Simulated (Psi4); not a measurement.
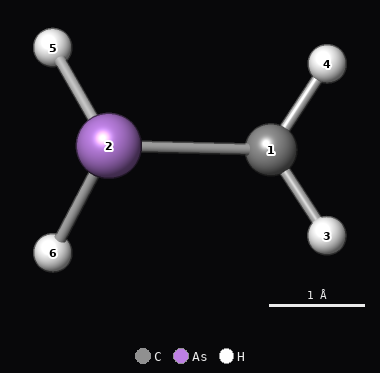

*The structure (ball-and-stick view, seen on its broad side; atoms are numbered from 1 in the order of the input).*

Bond lengths as drawn: As–C 1.88 Å, As–H 1.50 Å and C–H 1.08 Å.

**CH₄As: property calculation**

The run: property calculation of CH₄As, multiplicity 2, SMILES [CH2][AsH2]. Method and program: MN15/def2-SVP, UKS (Psi4 1.11).

The geometry comes from this level: GFN2-xTB.

The input (job.dat)
```
memory 1600 mb

molecule geom {
  0 2
  C     -0.154790    -0.847590     0.019690
  As     0.571540     0.856690     0.335580
  H     -0.764110    -1.306580     0.785600
  H      0.411520    -1.556660    -0.568330
  H      0.666700     1.280320    -1.099250
  H     -0.730860     1.573820     0.526700
  symmetry c1
}

set {
  basis def2-SVP
  reference uks
  puream true
  scf_type pk
  dft_radial_points 99
  dft_spherical_points 590
  maxiter 150
}

e_tot, wfn = energy('mn15', return_wfn=True)
oeprop(wfn, 'DIPOLE', 'QUADRUPOLE', 'MULLIKEN_CHARGES', 'LOWDIN_CHARGES', title='MN15')
```

Launch command:
```bash
psi4 -n 1 job.dat job.out
```

The program's output
```
Psi4 1.11 release

   => Loading Basis Set <=

    Name: DEF2-SVP
    Role: ORBITAL
    Keyword: BASIS

         ---------------------------------------------------------
                                   SCF
                              UKS Reference
                        1 Threads,   1525 MiB Core
         ---------------------------------------------------------

  ==> Geometry <==

    Molecular point group: c1
    Full point group: C1

    Geometry (in Angstrom), charge = 0, multiplicity = 2:

       Center              X                  Y                   Z               Mass
    ------------   -----------------  -----------------  -----------------  -----------------
         C           -0.600550381927    -1.441351527032    -0.255401944145    12.000000000000
         AS           0.125779618073     0.262928472968     0.060488055855    74.921594570000
         H           -1.209870381927    -1.900341527032     0.510508055855     1.007825032230
         H           -0.034240381927    -2.150421527032    -0.843421944145     1.007825032230
         H            0.220939618073     0.686558472968    -1.374341944145     1.007825032230
         H           -1.176620381927     0.980058472968     0.251608055855     1.007825032230

  Running in c1 symmetry.

  Rotational constants: A =      2.74593  B =      0.34917  C =      0.33606 [cm^-1]
  Rotational constants: A =  82321.00489  B =  10467.89710  C =  10074.75740 [MHz]
  Nuclear repulsion =  102.154768918292945

  Charge       = 0
  Multiplicity = 2
  Electrons    = 43
  Nalpha       = 22
  Nbeta        = 21

  ==> Algorithm <==

  SCF Algorithm Type is PK.
  DIIS enabled.
  MOM disabled.
  Fractional occupation disabled.
  Guess Type is SAD.
  Energy threshold   = 1.00e-06
  Density threshold  = 1.00e-06
  Integral threshold = 1.00e-12

  ==> Primary Basis <==

  Basis Set: DEF2-SVP
    Blend: DEF2-SVP
    Number of shells: 30
    Number of basis functions: 66
    Number of Cartesian functions: 70
    Spherical Harmonics?: true
    Max angular momentum: 2

  ==> DFT Potential <==

   => LibXC <=

    Version 7.1.2

   => Composite Functional: MN15 <=

   MN15 Hybrid Meta-GGA Exchange-Correlation Functional

    Deriv               =              1
    GGA                 =           TRUE
    Meta                =           TRUE

    Exchange Hybrid     =           TRUE
    MP2 Hybrid          =          FALSE

   => Exchange Functionals <=

    1.0000   XC_HYB_MGGA_X_MN15

   => Exact (HF) Exchange <=

    0.4400               HF

   => Correlation Functionals <=

    1.0000   XC_MGGA_C_MN15

   => LibXC Density Thresholds  <==

    XC_MGGA_C_MN15:  1.00E-15
    XC_HYB_MGGA_X_MN15:  1.00E-15

   => Molecular Quadrature <=

    Radial Scheme          =       TREUTLER
    Pruning Scheme         =           NONE
    Nuclear Scheme         =       TREUTLER

    Blocking Scheme        =         OCTREE
    BS radius alpha        =              1
    Pruning alpha          =              1
    Radial Points          =             99
    Spherical Points       =            590
    Total Points           =         333488
    Total Blocks           =           2402
    Max Points             =            256
    Max Functions          =             66
    Weights Tolerance      =       1.00E-15

  ==> Integral Setup <==

  Using in-core PK algorithm.
   Calculation information:
      Number of atoms:                   6
      Number of AO shells:              30
      Number of primitives:             62
      Number of atomic orbitals:        70
      Number of basis functions:        66

      Integral cutoff                 1.00e-12
      Number of threads:                 1

  Performing in-core PK
  Using 4890732 doubles for integral storage.
  We computed 106671 shell quartets total.
  Whereas there are 108345 unique shell quartets.

  ==> DiskJK: Disk-Based J/K Matrices <==

    J tasked:                  Yes
    K tasked:                  Yes
    wK tasked:                  No
    Memory [MiB]:              144
    Schwarz Cutoff:          1E-12

  Cached 50.0% of DFT collocation blocks in 0.644 [GiB].

  Minimum eigenvalue in the overlap matrix is 6.2509738193E-03.
  Reciprocal condition number of the overlap matrix is 1.3594554636E-03.
    Using symmetric orthogonalization.

  ==> Pre-Iterations <==

  SCF Guess: Superposition of Atomic Densities via on-the-fly atomic UHF (no occupation information).

   -------------------------
    Irrep   Nso     Nmo
   -------------------------
     A         66      66
   -------------------------
    Total      66      66
   -------------------------

  ==> Iterations <==

                        Total Energy        Delta E     RMS |[F,P]|

   @UKS iter SAD: -2272.88777123967066   -2.27289e+03   0.00000e+00
   @UKS iter   1: -2275.10187975616691   -2.21411e+00   3.49745e-02 DIIS/ADIIS
   @UKS iter   2: -2274.78366426404182    3.18215e-01   4.70290e-02 DIIS/ADIIS
   @UKS iter   3: -2276.21965627773443   -1.43599e+00   1.35717e-03 DIIS/ADIIS
   @UKS iter   4: -2276.22151482421077   -1.85855e-03   7.74898e-04 DIIS/ADIIS
   @UKS iter   5: -2276.22309061894521   -1.57579e-03   1.33964e-04 DIIS/ADIIS
   @UKS iter   6: -2276.22315509708642   -6.44781e-05   3.23405e-05 DIIS
   @UKS iter   7: -2276.22316690272373   -1.18056e-05   1.54218e-05 DIIS
   @UKS iter   8: -2276.22316875417073   -1.85145e-06   3.64686e-06 DIIS
   @UKS iter   9: -2276.22316887057696   -1.16406e-07   1.07917e-06 DIIS
   @UKS iter  10: -2276.22316888386058   -1.32836e-08   3.56939e-07 DIIS
  Energy and wave function converged.

  ==> Post-Iterations <==

   Electrons on quadrature grid:
      Nalpha   =   21.9999999963 ; deviation = -3.745e-09
      Nbeta    =   21.0000000288 ; deviation = 2.882e-08
      Ntotal   =   43.0000000251 ; deviation = 2.507e-08

   @Spin Contamination Metric:   4.904177177E-03
   @S^2 Expected:                7.500000000E-01
   @S^2 Observed:                7.549041772E-01
   @S   Expected:                5.000000000E-01
   @S   Observed:                5.000000000E-01

    Orbital Energies [Eh]
    ---------------------

    Alpha Occupied:

       1A   -423.094148     2A    -52.689991     3A    -47.745414
       4A    -47.745135     5A    -47.743039     6A    -10.062853
       7A     -6.666813     8A     -4.967104     9A     -4.966512
      10A     -4.961532    11A     -1.701175    12A     -1.701042
      13A     -1.697144    14A     -1.696980    15A     -1.695056
      16A     -0.752922    17A     -0.623181    18A     -0.475610
      19A     -0.404793    20A     -0.389139    21A     -0.339731
      22A     -0.232357

    Alpha Virtual:

      23A      0.058754    24A      0.063388    25A      0.122589
      26A      0.162179    27A      0.181024    28A      0.332637
      29A      0.348091    30A      0.391553    31A      0.407418
      32A      0.449688    33A      0.456341    34A      0.498657
      35A      0.527809    36A      0.566179    37A      0.567189
      38A      0.611537    39A      0.681655    40A      0.732570
      41A      0.733080    42A      0.736619    43A      0.918633
      44A      0.918825    45A      1.250305    46A      1.438120
      47A      1.441382    48A      1.513813    49A      1.618210
      50A      1.650358    51A      1.693727    52A      1.758796
      53A      1.871778    54A      1.888056    55A      2.000786
      56A      2.038795    57A      2.114978    58A      2.176389
      59A      2.366011    60A      2.704669    61A      2.760496
      62A      2.786660    63A      2.791672    64A      2.880677
      65A      2.907631    66A      2.963895

    Beta Occupied:

       1A   -423.094099     2A    -52.689855     3A    -47.745416
       4A    -47.745236     5A    -47.742705     6A    -10.056010
       7A     -6.666773     8A     -4.967066     9A     -4.966525
      10A     -4.961449    11A     -1.701305    12A     -1.701127
      13A     -1.697027    14A     -1.696862    15A     -1.694799
      16A     -0.725411    17A     -0.605467    18A     -0.462991
      19A     -0.390506    20A     -0.383674    21A     -0.306141

    Beta Virtual:

      22A     -0.037898    23A      0.059433    24A      0.069891
      25A      0.124511    26A      0.162795    27A      0.176979
      28A      0.333372    29A      0.346488    30A      0.389083
      31A      0.407549    32A      0.457591    33A      0.465725
      34A      0.514652    35A      0.538875    36A      0.565171
      37A      0.604283    38A      0.636797    39A      0.698150
      40A      0.700705    41A      0.712270    42A      0.736709
      43A      0.911703    44A      0.913685    45A      1.234910
      46A      1.428953    47A      1.438083    48A      1.508152
      49A      1.616500    50A      1.624611    51A      1.684996
      52A      1.740664    53A      1.873789    54A      1.936689
      55A      2.011779    56A      2.017619    57A      2.149550
      58A      2.206985    59A      2.324812    60A      2.692670
      61A      2.710849    62A      2.759092    63A      2.766869
      64A      2.802972    65A      2.879601    66A      2.953505

    Final Occupation by Irrep:
              A
    DOCC [    21 ]
    SOCC [     1 ]
    NA   [    22 ]
    NB   [    21 ]

  @UKS Final Energy: -2276.22316888386058

   => Energetics <=

    Nuclear Repulsion Energy =            102.1547689182929446
    One-Electron Energy =               -3369.7869644577685904
    Two-Electron Energy =                1042.8538816002644580
    DFT Exchange-Correlation Energy =     -51.4448549446492081
    Empirical Dispersion Energy =           0.0000000000000000
    VV10 Nonlocal Energy =                  0.0000000000000000
    Total Energy =                      -2276.2231688838605805

  UHF NO Occupations:
  HONO-2 :   20  A 1.9993469
  HONO-1 :   21  A 1.9990752
  HONO-0 :   22  A 1.0000000
  LUNO+0 :   23  A 0.0009248
  LUNO+1 :   24  A 0.0006531
  LUNO+2 :   25  A 0.0005040
  LUNO+3 :   26  A 0.0002996

Computation Completed

Properties will be evaluated at   0.000000,   0.000000,   0.000000 [a0]

Properties computed using the SCF density matrix

 Multipole Moments:

 ------------------------------------------------------------------------------------
     Multipole            Electronic (a.u.)      Nuclear  (a.u.)        Total (a.u.)
 ------------------------------------------------------------------------------------

 L = 1.  Multiply by 2.5417464519 to convert [e a0] to [Debye]
 Dipole X            :          3.0612698           -3.1225200           -0.0612502
 Dipole Y            :          4.3557561           -4.4514685           -0.0957123
 Dipole Z            :          1.8401848           -1.8745206           -0.0343359
 Magnitude           :                                                    0.1187072

 ------------------------------------------------------------------------------------

	total time  =         17 seconds =       0.28 minutes

Properties will be evaluated at   0.000000,   0.000000,   0.000000 [a0]

Properties computed using the MN15 density matrix

 Multipole Moments:

 ------------------------------------------------------------------------------------
     Multipole            Electronic (a.u.)      Nuclear  (a.u.)        Total (a.u.)
 ------------------------------------------------------------------------------------

 L = 1.  Multiply by 2.5417464519 to convert [e a0] to [Debye]
 Dipole X            :          3.0612698           -3.1225200           -0.0612502
 Dipole Y            :          4.3557561           -4.4514685           -0.0957123
 Dipole Z            :          1.8401848           -1.8745206           -0.0343359
 Magnitude           :                                                    0.1187072

 L = 2.  Multiply by 1.3450342976 to convert [e a0^2] to [Debye ang]
 Quadrupole XX       :        -39.9786010           19.9417190          -20.0368821
 Quadrupole XY       :        -27.6686888           27.3411403           -0.3275485
 Quadrupole XZ       :         -1.2688878           -0.0610773           -1.3299651
 Quadrupole YY       :       -105.5711039           87.1832224          -18.3878815
 Quadrupole YZ       :        -10.5756192           10.2852899           -0.2903293
 Quadrupole ZZ       :        -31.7954346           12.2709748          -19.5244598
 Traceless XX        :         19.1364455          -19.8569198           -0.7204743
 Traceless YY        :        -46.4560574           47.3845837            0.9285263
 Traceless ZZ        :         27.3196119          -27.5276639           -0.2080520

 ------------------------------------------------------------------------------------
  Mulliken Charges: (a.u.)
   Center  Symbol    Alpha    Beta     Spin     Total
       1     C     3.62320  2.58143  1.04176 -0.20463
       2    AS    16.41314 16.40973  0.00341  0.17713
       3     H     0.44544  0.50252 -0.05708  0.05203
       4     H     0.44544  0.50248 -0.05704  0.05208
       5     H     0.53655  0.50167  0.03488 -0.03823
       6     H     0.53623  0.50215  0.03408 -0.03839

   Total alpha = 22.00000, Total beta = 21.00000, Total charge =  0.00000

  Lowdin Charges: (a.u.)
   Center  Symbol    Alpha    Beta     Spin     Total
       1     C     3.53300  2.65260  0.88040 -0.18561
       2    AS    16.41016 16.32953  0.08063  0.26032
       3     H     0.49046  0.49558 -0.00512  0.01396
       4     H     0.49042  0.49556 -0.00514  0.01402
       5     H     0.53812  0.51320  0.02492 -0.05131
       6     H     0.53784  0.51354  0.02431 -0.05138

  Total alpha = 22.00000, Total beta = 21.00000, Total charge = -0.00000

    Psi4 run time: 0:00:16.99
```

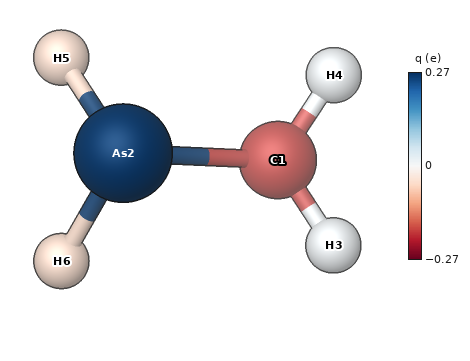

*Löwdin charges, as the colour of each atom (ball-and-stick view, seen on its broad side; atoms are numbered from 1 in the order of the input).*

By element: C −0.19, As +0.26 and H −0.05 to +0.01 e.

Summary

| quantity | value |
| --- | --- |
| outcome | converged |
| total energy | −2276.223169 hartree |
| basis functions | 66 |
| ⟨S²⟩ | 0.755 |
| dipole moment | 0.30 D |
| hardware | 1 thread of Intel Xeon (Granite Rapids), 64 GiB of memory available, shared host |
| wall time | 18 s |
| peak memory | 0.94 GiB |
